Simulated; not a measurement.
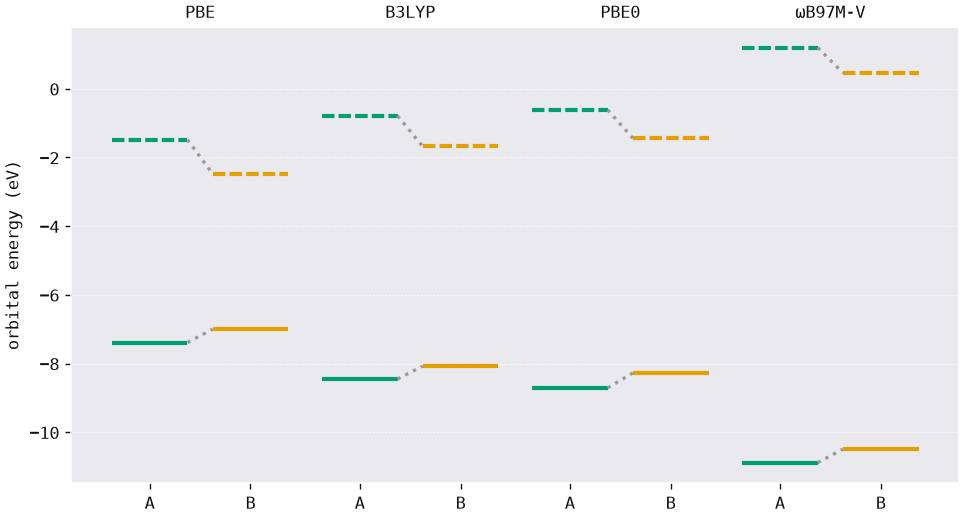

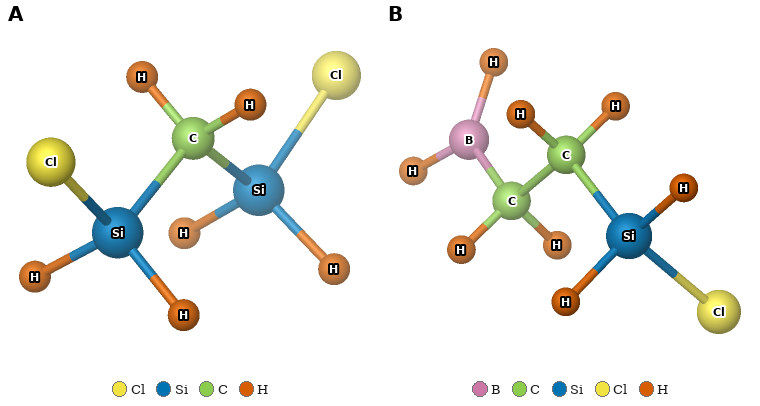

One change: A, CH₆Cl₂Si₂ (SMILES Cl[SiH2]C[SiH2]Cl), becomes B, C₂H₈BClSi (SMILES BCC[SiH2]Cl). SiH₂Cl (bound through Si) on C is replaced by CH₄B (bound through C). HOMO (solid) and LUMO (dashed) computed in def2-TZVPP at PBE0-D4/def2-TZVP geometries, both minima by their frequencies, gas phase. Empty levels above zero depend strongly on the basis.

Q: What does the change do to HOMO and LUMO?

A: PBE: the HOMO rises by 0.39 eV, the LUMO falls by 1.00 eV, and the separation goes from 5.91 to 4.52 eV. B3LYP: the HOMO rises by 0.38 eV, the LUMO falls by 0.89 eV, and the separation goes from 7.66 to 6.39 eV. PBE0: the HOMO rises by 0.43 eV, the LUMO falls by 0.82 eV, and the separation goes from 8.09 to 6.83 eV. ωB97M-V: the HOMO rises by 0.39 eV, the LUMO falls by 0.73 eV, and the separation goes from 12.08 to 10.96 eV.

Q: Do the functionals agree on the effect?

A: They agree on the direction for both levels; the HOMO shift lies between 0.38 and 0.43 eV and the LUMO shift between −1.00 and −0.73 eV, while the separations themselves differ by up to 6.4 eV between functionals.

Note: one conformer of each flexible molecule.
